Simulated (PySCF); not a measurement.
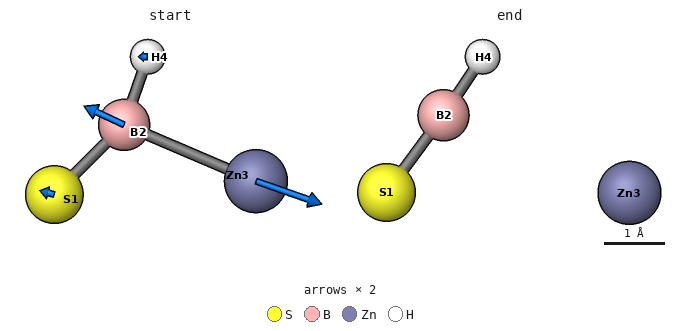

The structure of ZnBHS before (left) and after (right) a relaxation, at one scale. The blue arrows give the displacements, magnified 2 times.

Style: ball-and-stick. Shown face on.

All numbers below come from PySCF, RKS PBE0-D4/def2-TZVP, density fitting. 

> What changed between the two?

The atom that moves furthest after the best rigid fit is Zn3 (0.60 Å). By element the largest moves are Zn 0.60 Å, B 0.38 Å, S 0.14 Å, H 0.09 Å. Near-neighbour distances that change, for instance: B2–Zn3 2.419 → 3.402 Å, S1–Zn3 3.390 → 4.081 Å, S1–B2 1.645 → 1.601 Å, B2–H4 1.206 → 1.175 Å. Bonds break, among them: B2–Zn3 (2.42 → 3.40 Å). Among the angles between lasting bonds that change: S1–B2–H4 153.7° → 177.3°. The energy falls by 0.113 eV in 8 geometry steps.

The PBE0-D4/def2-TZVP run behind this (4 atoms in its input) took 44 s on 2 threads of AMD EPYC 7B13. The host was shared, so the time is rough.
